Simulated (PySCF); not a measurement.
```xyz
9
charge 0, multiplicity 1
Al   -0.9652   -0.3853   -0.8463
C     0.8432    0.7243    0.6568
N    -0.6105   -1.9474   -0.3582
H     0.6139   -0.3574    0.5868
Cl   -1.6001    1.4453   -1.6127
H     0.0181    1.3119    1.0612
H     1.1914    1.1524   -0.2843
H     1.6683    0.7592    1.3691
H    -1.0986   -2.7645   -0.7041
```

What structure does this define?

The species is CH₅AlClN. Judged by distances it falls into 2 fragments: AlClHN, CH4. This geometry has Cs symmetry. Coordination: 1 Al linear; 1 C tetrahedral; 1 N bent.

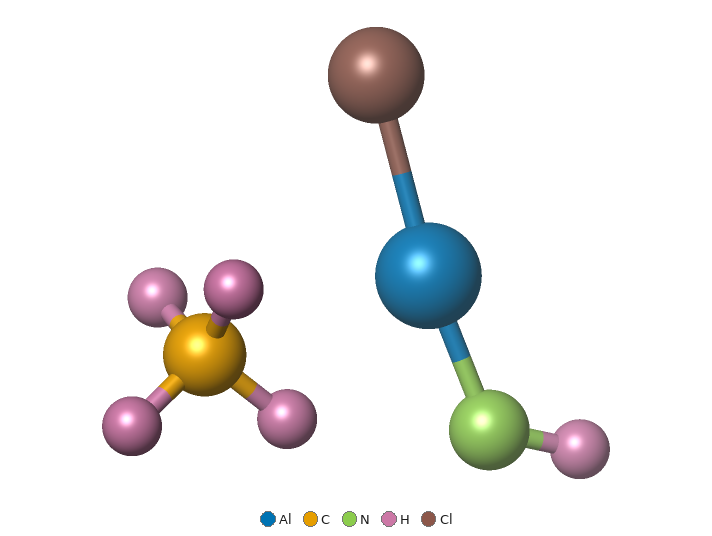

Source: calculation with PySCF.

Cost: the PBE0-D4/def2-TZVPP run behind this (9 atoms in its input) took 13 s of wall time on 4 threads of Arm Neoverse V2. The host was shared with other jobs.
